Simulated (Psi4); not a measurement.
## C₂H₅NO: single-point calculation

- system: C₂H₅NO
- method: wB97X-V/cc-pVDZ, RKS (Psi4 1.11)

The geometry comes from this level: PBE0-D4/def2-TZVP.

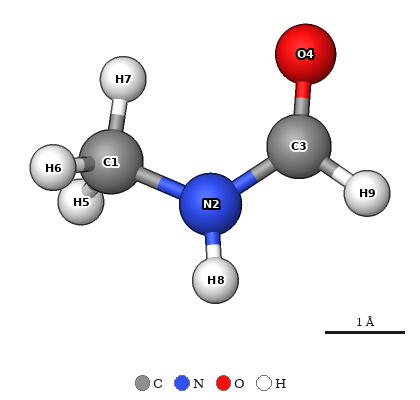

**Figure 1.** The input geometry (ball-and-stick view, seen at a tilt; atoms are numbered from 1 in the order of the input).

Input file (input.json)
```
{
  "schema_name": "qcschema_input",
  "schema_version": 1,
  "molecule": {
    "schema_name": "qcschema_molecule",
    "schema_version": 2,
    "symbols": ["C", "N", "C", "O", "H", "H", "H", "H", "H"],
    "geometry": [-0.60471236, 1.1260878, -1.66749433, -0.64005024, -0.76439422, 0.29158474, 1.24211698, -1.03349122, 1.99403901, 3.13864612, 0.23772755, 2.08569072, -0.68370291, 0.26342782, -3.54210265, -2.18357854, 2.44303793, -1.46982898, 1.15859109, 2.17110634, -1.48891521, -2.12254038, -1.94433921, 0.42292071, 0.86265998, -2.58646815, 3.34160271],
    "molecular_charge": 0,
    "molecular_multiplicity": 1,
    "fix_symmetry": "c1",
    "fix_com": true,
    "fix_orientation": true
  },
  "driver": "energy",
  "model": {
    "method": "wb97x-v",
    "basis": "cc-pVDZ"
  },
  "keywords": {
    "reference": "rks",
    "puream": true,
    "e_convergence": 1e-09,
    "d_convergence": 1e-08,
    "scf_type": "pk",
    "dft_radial_points": 99,
    "dft_spherical_points": 590
  }
}
```

Command:
```bash
psi4 --qcschema input.json -n 1 --memory 1600MB
```

Output
```
Psi4 1.11 release

   => Loading Basis Set <=

    Name: CC-PVDZ
    Role: ORBITAL
    Keyword: BASIS

         ---------------------------------------------------------
                                   SCF
                              RKS Reference
                        1 Threads,   1525 MiB Core
         ---------------------------------------------------------

  ==> Geometry <==

    Molecular point group: c1
    Full point group: C1

    Geometry (in Bohr), charge = 0, multiplicity = 1:

       Center              X                  Y                   Z               Mass
    ------------   -----------------  -----------------  -----------------  -----------------
         C           -0.604712360000     1.126087800000    -1.667494330000    12.000000000000
         N           -0.640050240000    -0.764394220000     0.291584740000    14.003074004430
         C            1.242116980000    -1.033491220000     1.994039010000    12.000000000000
         O            3.138646120000     0.237727550000     2.085690720000    15.994914619570
         H           -0.683702910000     0.263427820000    -3.542102650000     1.007825032230
         H           -2.183578540000     2.443037930000    -1.469828980000     1.007825032230
         H            1.158591090000     2.171106340000    -1.488915210000     1.007825032230
         H           -2.122540380000    -1.944339210000     0.422920710000     1.007825032230
         H            0.862659980000    -2.586468150000     3.341602710000     1.007825032230

  Running in c1 symmetry.

  Rotational constants: A =      0.66615  B =      0.17087  C =      0.13959 [cm^-1]
  Rotational constants: A =  19970.66999  B =   5122.56994  C =   4184.72393 [MHz]
  Nuclear repulsion =  122.004319122937147

  Charge       = 0
  Multiplicity = 1
  Electrons    = 32
  Nalpha       = 16
  Nbeta        = 16

  ==> Algorithm <==

  SCF Algorithm Type is PK.
  DIIS enabled.
  MOM disabled.
  Fractional occupation disabled.
  Guess Type is SAD.
  Energy threshold   = 1.00e-09
  Density threshold  = 1.00e-08
  Integral threshold = 1.00e-12

  ==> Primary Basis <==

  Basis Set: CC-PVDZ
    Blend: CC-PVDZ
    Number of shells: 39
    Number of basis functions: 81
    Number of Cartesian functions: 85
    Spherical Harmonics?: true
    Max angular momentum: 2

  ==> DFT Potential <==

   => LibXC <=

    Version 7.1.2

   => Composite Functional: WB97X-V <=

    wB97X-V Hyb-GGA Exchange-Correlation Functional

    Deriv               =              1
    GGA                 =           TRUE
    Meta                =          FALSE

    Exchange Hybrid     =           TRUE
    MP2 Hybrid          =          FALSE

   => Exchange-Correlation Functionals <=

    1.0000   wB97X-V range-separated functional

   => Exact (HF) Exchange <=

    0.8330            HF,LR [omega = 0.3000]
    0.1670               HF

   => LibXC Density Thresholds  <==

    XC_HYB_GGA_XC_WB97X_V:  1.00E-14

   => VV10 Non-Local Parameters <=

    VV10 B              =     6.0000E+00
    VV10 C              =     1.0000E-02

   => Molecular Quadrature <=

    Radial Scheme          =       TREUTLER
    Pruning Scheme         =           NONE
    Nuclear Scheme         =       TREUTLER

    Blocking Scheme        =         OCTREE
    BS radius alpha        =              1
    Pruning alpha          =              1
    Radial Points          =             99
    Spherical Points       =            590
    Total Points           =         495801
    Total Blocks           =           3539
    Max Points             =            256
    Max Functions          =             81
    Weights Tolerance      =       1.00E-15

  ==> Integral Setup <==

  Using in-core PK algorithm.
   Calculation information:
      Number of atoms:                   9
      Number of AO shells:              39
      Number of primitives:            113
      Number of atomic orbitals:        85
      Number of basis functions:        81

      Integral cutoff                 1.00e-12
      Number of threads:                 1

  Performing in-core PK
  Using 16548543 doubles for integral storage.
  We computed 302883 shell quartets total.
  Whereas there are 304590 unique shell quartets.

  Computing range-separated integrals for PK
  We computed 302883 wK shell quartets total.
  Whereas there are 304590 wK unique shell quartets.

  ==> DiskJK: Disk-Based J/K Matrices <==

    J tasked:                  Yes
    K tasked:                  Yes
    wK tasked:                 Yes
    Omega:               3.000E-01
    Memory [MiB]:              328
    Schwarz Cutoff:          1E-12

  Cached 50.0% of DFT collocation blocks in 0.517 [GiB].

  Minimum eigenvalue in the overlap matrix is 7.4309493307E-03.
  Reciprocal condition number of the overlap matrix is 1.4154189212E-03.
    Using symmetric orthogonalization.

  ==> Pre-Iterations <==

  SCF Guess: Superposition of Atomic Densities via on-the-fly atomic UHF (no occupation information).

   -------------------------
    Irrep   Nso     Nmo
   -------------------------
     A         81      81
   -------------------------
    Total      81      81
   -------------------------

  ==> Iterations <==

                        Total Energy        Delta E     RMS |[F,P]|

   @RKS iter SAD:  -208.52051500529456   -2.08521e+02   0.00000e+00
   @RKS iter   1:  -208.98858067271209   -4.68066e-01   7.34707e-03 ADIIS/DIIS
   @RKS iter   2:  -208.99994229970875   -1.13616e-02   7.76414e-03 ADIIS/DIIS
   @RKS iter   3:  -209.14145227667146   -1.41510e-01   1.25305e-03 ADIIS/DIIS
   @RKS iter   4:  -209.14545117791283   -3.99890e-03   3.79634e-04 ADIIS/DIIS
   @RKS iter   5:  -209.14585680083161   -4.05623e-04   1.01789e-04 ADIIS/DIIS
   @RKS iter   6:  -209.14589463163102   -3.78308e-05   2.70172e-05 DIIS
   @RKS iter   7:  -209.14589793105566   -3.29942e-06   6.34227e-06 DIIS
   @RKS iter   8:  -209.14589835626873   -4.25213e-07   2.43064e-06 DIIS
   @RKS iter   9:  -209.14589839296633   -3.66976e-08   8.59584e-07 DIIS
   @RKS iter  10:  -209.14589839668585   -3.71952e-09   1.41384e-07 DIIS
   @RKS iter  11:  -209.14589839681932   -1.33468e-10   2.12446e-08 DIIS
   @RKS iter  12:  -209.14589839682262   -3.29692e-12   4.38070e-09 DIIS
  Energy and wave function converged.

  ==> Post-Iterations <==

   Electrons on quadrature grid:
      Ntotal   =   31.9999993364 ; deviation = -6.636e-07

    Orbital Energies [Eh]
    ---------------------

    Doubly Occupied:

       1A    -19.185253     2A    -14.448798     3A    -10.375913
       4A    -10.315119     5A     -1.164036     6A     -1.056347
       7A     -0.845648     8A     -0.709335     9A     -0.660246
      10A     -0.566210    11A     -0.566004    12A     -0.517529
      13A     -0.494680    14A     -0.488073    15A     -0.353167
      16A     -0.351519

    Virtual:

      17A      0.132848    18A      0.139239    19A      0.173341
      20A      0.204813    21A      0.223352    22A      0.240447
      23A      0.299616    24A      0.363937    25A      0.447820
      26A      0.516412    27A      0.519527    28A      0.576574
      29A      0.600307    30A      0.625455    31A      0.683690
      32A      0.734582    33A      0.738885    34A      0.767178
      35A      0.777882    36A      0.811520    37A      0.865088
      38A      0.887609    39A      0.950259    40A      0.999870
      41A      1.061681    42A      1.107870    43A      1.136023
      44A      1.185425    45A      1.269702    46A      1.294357
      47A      1.309632    48A      1.434513    49A      1.485835
      50A      1.520748    51A      1.556733    52A      1.592988
      53A      1.640573    54A      1.724113    55A      1.740615
      56A      1.764408    57A      1.792771    58A      1.847619
      59A      1.871583    60A      1.903944    61A      1.948600
      62A      1.965338    63A      2.099637    64A      2.112063
      65A      2.120176    66A      2.296853    67A      2.330319
      68A      2.352765    69A      2.487987    70A      2.514419
      71A      2.541407    72A      2.590162    73A      2.643778
      74A      2.763673    75A      2.835292    76A      2.855006
      77A      2.969314    78A      3.177880    79A      3.229714
      80A      3.598023    81A      3.619827

    Final Occupation by Irrep:
              A
    DOCC [    16 ]
    NA   [    16 ]
    NB   [    16 ]

  @RKS Final Energy:  -209.14589839682262

   => Energetics <=

    Nuclear Repulsion Energy =            122.0043191229371473
    One-Electron Energy =                -525.0685332925559123
    Two-Electron Energy =                 213.4028053956742497
    DFT Exchange-Correlation Energy =     -19.6120811736065193
    Empirical Dispersion Energy =           0.0000000000000000
    VV10 Nonlocal Energy =                  0.1275915507284173
    Total Energy =                       -209.1458983968226164

Computation Completed

Properties will be evaluated at   0.000000,   0.000000,   0.000000 [a0]

Properties computed using the SCF density matrix

 Multipole Moments:

 ------------------------------------------------------------------------------------
     Multipole            Electronic (a.u.)      Nuclear  (a.u.)        Total (a.u.)
 ------------------------------------------------------------------------------------

 L = 1.  Multiply by 2.5417464519 to convert [e a0] to [Debye]
 Dipole X            :        -22.7960762           21.4846742           -1.3114019
 Dipole Y            :          2.0636796           -2.5465949           -0.4829153
 Dipole Z            :        -18.4282528           17.9495636           -0.4786892
 Magnitude           :                                                    1.4772019

 ------------------------------------------------------------------------------------

	total time  =        139 seconds =       2.32 minutes

    Psi4 run time: 0:02:18.72
```

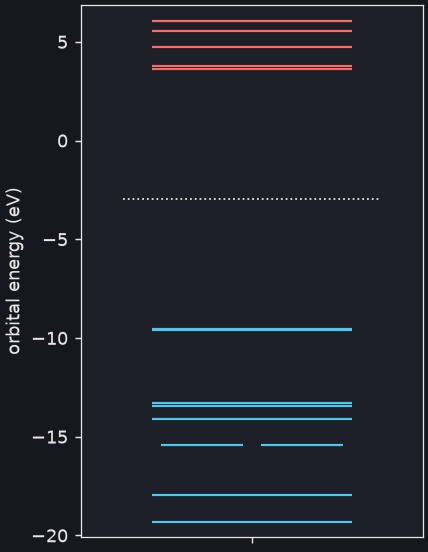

**Figure 2.** Orbital energies near the frontier; the dotted line parts filled from empty levels, and levels within 0.02 eV of each other stand side by side. Highest filled −9.57 eV, lowest empty 3.62 eV, 13.19 eV apart.

Summary

- outcome: converged
- total energy: −209.145898 hartree
- basis functions: 81
- HOMO: −9.57 eV
- LUMO: 3.61 eV
- dipole moment: 3.75 D
- hardware: 1 thread of Intel Xeon (Sapphire Rapids), 64 GiB of memory available, shared host
- wall time: 2.3 min
- peak memory: 0.92 GiB
